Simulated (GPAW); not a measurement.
# Where the electrons go in BN

BN in the cubic space group F4̄3m, a = 3.624 Å. Plotted is the density by PBE in GPAW (a 550 eV cutoff and 9 × 9 × 9 k-points) minus the superposed densities of free spherical atoms, in a plane that holds the shortest N–B distance. The geometry is the one relaxed with PBE. Red marks more electrons than in the free atoms, blue fewer; grey discs hide the 0.60 Å about each nucleus in or near the plane.

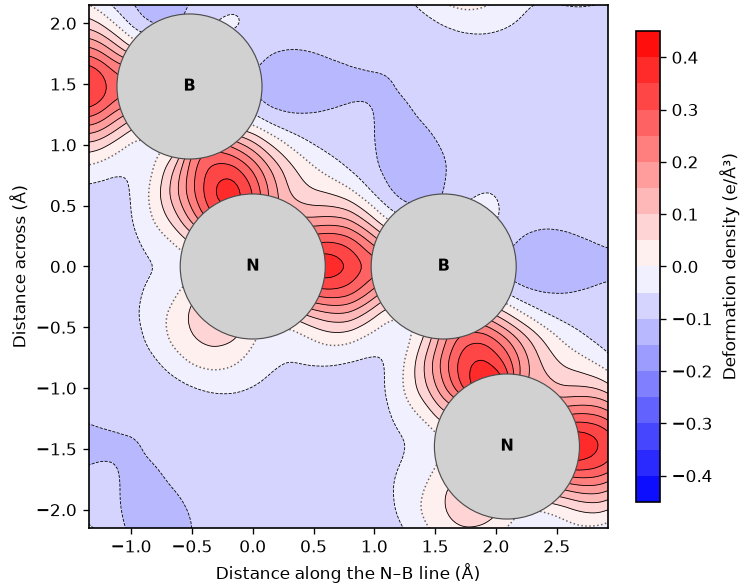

N and B are 1.57 Å apart. Halfway between them the deformation density is 0.365 e/Å³. Such a ridge between two nuclei is what a covalent bond looks like: electrons are shared there. Counted over the region closer to an atom than to any other, the charges are N −0.17 e and B +0.17 e (positive where electrons were lost). In the whole cell, more than half an ångström from the nuclei, the deformation density runs from −0.137 to 0.420 e/Å³.

Values given without a source come from calculations.

Measured cost: 3.2 s on 4 MPI ranks of Arm Neoverse V2, shared host (GPAW, SCF and density, PBE, BN, 2 atoms, k-mesh 9×9×9, cutoff 550 eV).
